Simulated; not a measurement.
**Geometry relaxation, with input and output: GeBH$_{5}$ (charge −1)**

The run: geometry relaxation of GeBH$_{5}$, charge −1, multiplicity 2. Method and program: PBE0/def2-SVP, UKS.

The geometry comes from this level: PBE0-D4/def2-TZVP. Figures and captions count atoms from 1; the log counts them from 0 in places.

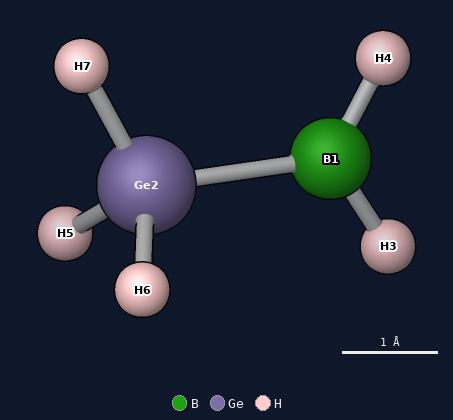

**Figure 1.** The input geometry (ball-and-stick view, seen at a tilt; atoms are numbered from 1 in the order of the input). Sticks mark near contacts.

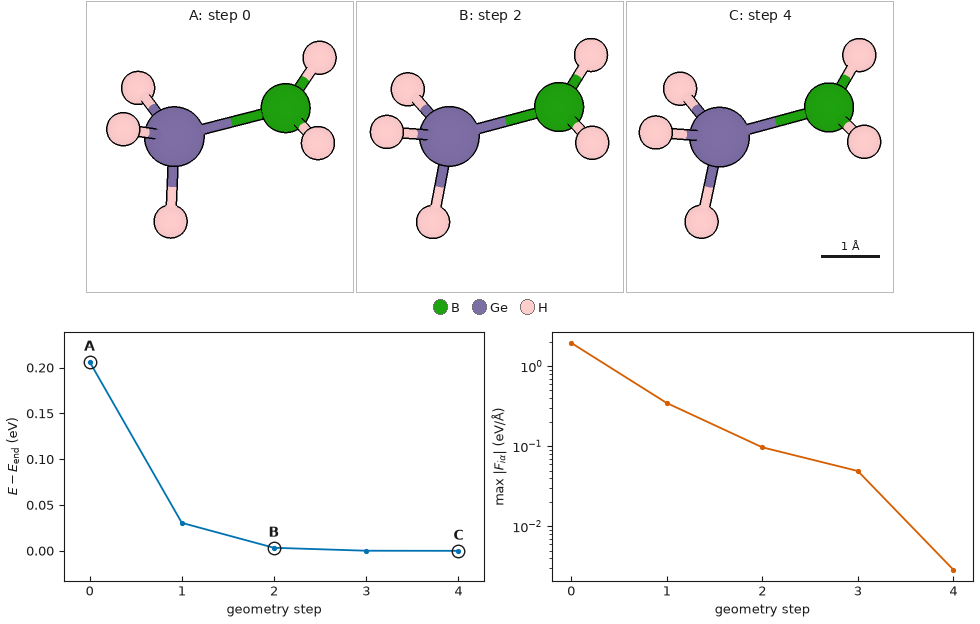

**Figure 2.** Frames of the relaxation (ball-and-stick view, seen at a tilt) above the curves, on which the letters mark them (the first geometry is step 0 here and step 1 in the log).

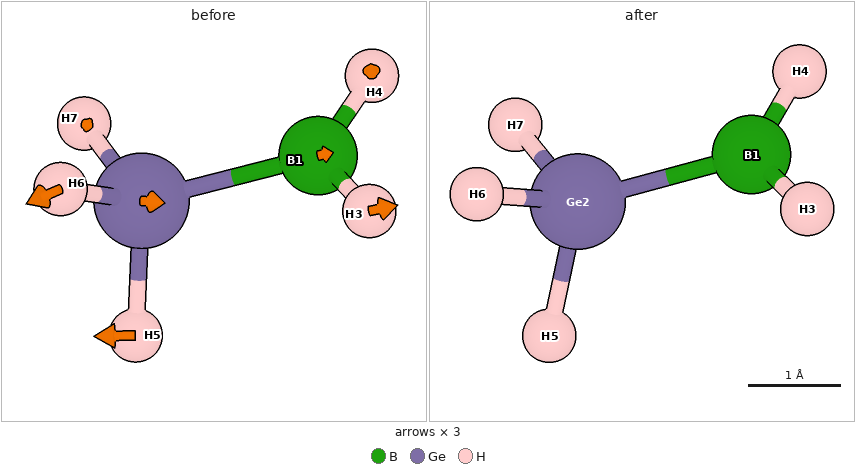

**Figure 3.** Before (left) and after (right) the relaxation, at one scale (ball-and-stick view, seen at a tilt). The orange arrows give the displacements, magnified 3 times. Over 4 geometry steps the energy falls by 0.206 eV. Largest force component: 2 eV/Å at the start, 0.0029 eV/Å at the end. The largest moves after the best rigid fit, 0.16 Å, are those of H5 and H6. By element the largest moves are H 0.16 Å, Ge 0.10 Å, B 0.06 Å. Distances before and after: Ge2–H5 1.542 → 1.587 Å, Ge2–H7 1.538 → 1.574 Å, B1–Ge2 2.057 → 2.026 Å, B1–H3 1.195 → 1.224 Å. Among the angles that change: B1–Ge2–H5 109.6° → 119.4°, H5–Ge2–H6 106.6° → 97.8°, H5–Ge2–H7 107.9° → 100.6°. (Atoms are counted from 1 in the order of the input.)

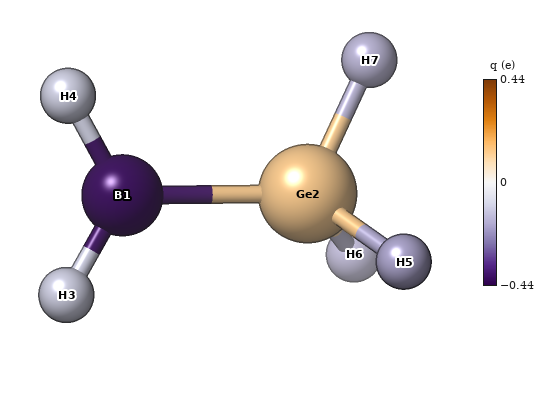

**Figure 4.** Mulliken charges, as the colour of each atom (ball-and-stick view, seen at a tilt; atoms are numbered from 1 in the order of the input). By element: B −0.42, Ge +0.14 and H −0.18 to −0.10 e.

The input and output of the run follow.

**Input**
```yaml
crystal:
  periodic: [false, false, false]
  atoms:
    - {symbol: B, position_ang: [0.007500, -1.219800, 0.268100]}
    - {symbol: Ge, position_ang: [0.048900, 0.786100, -0.183400]}
    - {symbol: H, position_ang: [-1.044400, -1.784600, 0.312800]}
    - {symbol: H, position_ang: [0.997700, -1.849300, 0.488600]}
    - {symbol: H, position_ang: [-0.601100, 1.019700, -1.562200]}
    - {symbol: H, position_ang: [-0.799800, 1.566200, 0.840700]}
    - {symbol: H, position_ang: [1.452500, 1.413700, -0.210300]}
basis:
  gaussian: {orbitals: def2-SVP}
total_charge: -1
magnetization: {spin_polarized: true, initial_magnetization: 1}
hamiltonian: {xc: {name: PBE0}}
relax: {}
```

Launched with:
```bash
dft run input.yaml --threads 1 --pin off --max-ram 3480MiB --events-out events.jsonl --progress --plain --runs-dir runs
```

**The program's output**
```
The last accepted step is kept in runs//last_step.txt (removed where the run ends without a failure and the disk answers)
Functional definition: PBE0
  name "PBE0"
  parameter a = 0.25
  parameter kappa = 0.804
  parameter beta = 0.06672455060314922
  exchange = (1 - a)*pbe_x(kappa = kappa, mu = beta*pi^2/3) + a*exact_x
  correlation = pbe_c(beta = beta)
778 factors; integrals over basis functions are off by at most 4.0e-4 eV
mean field evaluation 1: about -57257.6147 eV, gradient 1.8e1 eV
mean field evaluation 2: about -57257.4811 eV, gradient 2.0e1 eV
mean field evaluation 4: about -57259.0568 eV, gradient 3.6e-1 eV
mean field evaluation 8: about -57259.0654 eV, gradient 1.3e-2 eV
mean field -57259.06539831 eV, -2104.2318417994 hartree, gradient 5.7e-5 eV, S^2 0.754653; 0 other end points of the search recorded, 0 dependent functions left out
the calculation of the forces begins
reference -57259.06542571 eV, -2104.2318428065 hartree; 22, 21 occupied and 49, 50 virtual orbitals, 778 factors
relax step   1: F+E_penalty+E_count = -57259.06539831 eV  Δ(F+E_penalty+E_count) = +0.000e0 eV  max|allowed force component| = 1.967e0 eV/Å  Δτ_max = 0.0000 Å  (25 SCF iters, accepted)
these checks for a lower state are left out or cut short: starts, cluster_reference, orbital_swaps, neighbouring_geometries, increment
778 factors; integrals over basis functions are off by at most 4.4e-4 eV
mean field evaluation 16: about -57259.1403 eV, gradient 5.6e0 eV
mean field -57259.24129683 eV, -2104.2383059508 hartree, gradient 2.0e-5 eV, S^2 0.754662; 0 other end points of the search recorded, 0 dependent functions left out
the calculation of the forces begins
reference -57259.24132466 eV, -2104.2383069734 hartree; 22, 21 occupied and 49, 50 virtual orbitals, 778 factors
relax step   2: F+E_penalty+E_count = -57259.24129683 eV  Δ(F+E_penalty+E_count) = -1.759e-1 eV  max|allowed force component| = 3.488e-1 eV/Å  Δτ_max = 0.1949 Å  (30 SCF iters, accepted)
these checks for a lower state are left out or cut short: starts, cluster_reference, orbital_swaps, neighbouring_geometries, increment
778 factors; integrals over basis functions are off by at most 4.4e-4 eV
mean field -57259.26850989 eV, -2104.2393060124 hartree, gradient 2.3e-5 eV, S^2 0.754646; 0 other end points of the search recorded, 0 dependent functions left out
the calculation of the forces begins
reference -57259.26853765 eV, -2104.2393070325 hartree; 22, 21 occupied and 49, 50 virtual orbitals, 778 factors
relax step   3: F+E_penalty+E_count = -57259.26850989 eV  Δ(F+E_penalty+E_count) = -2.721e-2 eV  max|allowed force component| = 9.752e-2 eV/Å  Δτ_max = 0.0652 Å  (30 SCF iters, accepted)
these checks for a lower state are left out or cut short: starts, cluster_reference, orbital_swaps, neighbouring_geometries, increment
778 factors; integrals over basis functions are off by at most 4.3e-4 eV
mean field evaluation 32: about -57259.2717 eV, gradient 5.4e-2 eV
mean field -57259.27172271 eV, -2104.2394240813 hartree, gradient 2.4e-5 eV, S^2 0.754637; 0 other end points of the search recorded, 0 dependent functions left out
the calculation of the forces begins
reference -57259.27175054 eV, -2104.2394251040 hartree; 22, 21 occupied and 49, 50 virtual orbitals, 778 factors
relax step   4: F+E_penalty+E_count = -57259.27172271 eV  Δ(F+E_penalty+E_count) = -3.213e-3 eV  max|allowed force component| = 4.932e-2 eV/Å  Δτ_max = 0.0453 Å  (29 SCF iters, accepted)
these checks for a lower state are left out or cut short: starts, cluster_reference, orbital_swaps, neighbouring_geometries, increment
778 factors; integrals over basis functions are off by at most 4.3e-4 eV
mean field -57259.27183170 eV, -2104.2394280866 hartree, gradient 6.4e-5 eV, S^2 0.754634; 0 other end points of the search recorded, 0 dependent functions left out
the calculation of the forces begins
reference -57259.27185951 eV, -2104.2394291084 hartree; 22, 21 occupied and 49, 50 virtual orbitals, 778 factors
relax step   5: F+E_penalty+E_count = -57259.27183170 eV  Δ(F+E_penalty+E_count) = -1.090e-4 eV  max|allowed force component| = 2.882e-3 eV/Å  Δτ_max = 0.0027 Å  (22 SCF iters, accepted)
778 factors; integrals over basis functions are off by at most 4.3e-4 eV
mean field -57259.27183170 eV, -2104.2394280866 hartree, gradient 6.4e-5 eV, S^2 0.754634; 1 other end points of the search recorded, 0 dependent functions left out
the calculation of the forces begins
reference -57259.27185951 eV, -2104.2394291084 hartree; 22, 21 occupied and 49, 50 virtual orbitals, 778 factors
Total energy: -57259.27185951 eV, -2104.2394291084 hartree
Atom 0 at     0.000871    -1.281511     0.282507 Å, force     0.000266    -0.002840     0.000752 eV/Å
Atom 1 at     0.004334     0.694008    -0.166584 Å, force    -0.002882     0.001833    -0.000649 eV/Å
Atom 2 at    -1.055319    -1.896769     0.338795 Å, force     0.000075     0.000368     0.000053 eV/Å
Atom 3 at     1.065265    -1.845563     0.491893 Å, force    -0.000862     0.000789    -0.000410 eV/Å
Atom 4 at    -0.590474     1.177837    -1.556477 Å, force     0.000786    -0.000440     0.001781 eV/Å
Atom 5 at    -0.784000     1.705215     0.768815 Å, force     0.000928    -0.001277    -0.001368 eV/Å
Atom 6 at     1.420624     1.378784    -0.204649 Å, force     0.001689     0.001567    -0.000158 eV/Å
Dipole moment:     0.009233     0.742061    -0.168242 e Å
```

**Trajectory as extended XYZ (Å, eV, eV/Å), 5 frames, from step=1 to step=5**
```
7
Properties=species:S:1:pos:R:3:forces:R:3 step=1 energy=-57259.06540
B     0.0075   -1.2198    0.2681    0.2513   0.7174  -0.1395
Ge    0.0489    0.7861   -0.1834   -0.0912  -1.9674   0.4361
H    -1.0444   -1.7846    0.3128   -0.7080  -0.2480   0.0001
H     0.9977   -1.8493    0.4886    0.6631  -0.3024   0.1206
H    -0.6011    1.0197   -1.5622   -0.1721   0.6272  -0.4190
H    -0.7998    1.5662    0.8407   -0.2140   0.7379   0.0783
H     1.4525    1.4137   -0.2103    0.2711   0.4353  -0.0766
7
Properties=species:S:1:pos:R:3:forces:R:3 step=2 energy=-57259.24130
B     0.0340   -1.3157    0.2926   -0.1902   0.3488  -0.0940
Ge    0.0179    0.6760   -0.1614   -0.1351   0.2314  -0.0670
H    -1.0496   -1.8689    0.3318   -0.1122  -0.1187   0.0182
H     1.0550   -1.9364    0.5131    0.1635   0.0453   0.0023
H    -0.5973    1.2129   -1.5366    0.0440  -0.2375   0.0355
H    -0.7852    1.7279    0.7358    0.0390  -0.2257   0.0791
H     1.3865    1.4363   -0.2211    0.1910  -0.0435   0.0260
7
Properties=species:S:1:pos:R:3:forces:R:3 step=3 energy=-57259.26851
B     0.0113   -1.2832    0.2834   -0.0099   0.0975  -0.0227
Ge    0.0220    0.6961   -0.1656   -0.0720  -0.0090  -0.0042
H    -1.0645   -1.8618    0.3290   -0.0180  -0.0407   0.0079
H     1.0551   -1.8760    0.4993    0.0518  -0.0163   0.0075
H    -0.5949    1.1524   -1.5609    0.0315   0.0209   0.0795
H    -0.7889    1.6841    0.7837    0.0439  -0.0138  -0.0747
H     1.4212    1.4204   -0.2146   -0.0272  -0.0387   0.0066
7
Properties=species:S:1:pos:R:3:forces:R:3 step=4 energy=-57259.27172
B     0.0018   -1.2797    0.2821   -0.0121  -0.0493   0.0103
Ge    0.0041    0.6945   -0.1667   -0.0223   0.0018  -0.0024
H    -1.0542   -1.8975    0.3385    0.0142   0.0159  -0.0023
H     1.0652   -1.8470    0.4928   -0.0100   0.0188  -0.0051
H    -0.5912    1.1791   -1.5562    0.0022  -0.0028   0.0009
H    -0.7842    1.7063    0.7682    0.0021  -0.0029   0.0008
H     1.4196    1.3763   -0.2044    0.0259   0.0186  -0.0020
7
Properties=species:S:1:pos:R:3:forces:R:3 step=5 energy=-57259.27183
B     0.0009   -1.2815    0.2825    0.0003  -0.0028   0.0008
Ge    0.0043    0.6940   -0.1666   -0.0029   0.0018  -0.0006
H    -1.0553   -1.8968    0.3388    0.0001   0.0004   0.0001
H     1.0653   -1.8456    0.4919   -0.0009   0.0008  -0.0004
H    -0.5905    1.1778   -1.5565    0.0008  -0.0004   0.0018
H    -0.7840    1.7052    0.7688    0.0009  -0.0013  -0.0014
H     1.4206    1.3788   -0.2046    0.0017   0.0016  -0.0002
```

**Summary**

| quantity | value |
| --- | --- |
| outcome | converged |
| total energy | −2104.239429 hartree |
| basis functions | 71 |
| largest force | 0.003 eV/Å |
| ⟨S²⟩ | 0.755 |
| SCF solution under orbital rotations | stable |
| hardware | 1 thread of Arm Neoverse V2, 24 GiB of memory available, shared host |
| wall time | 16 s |
| peak memory | 0.17 GiB |
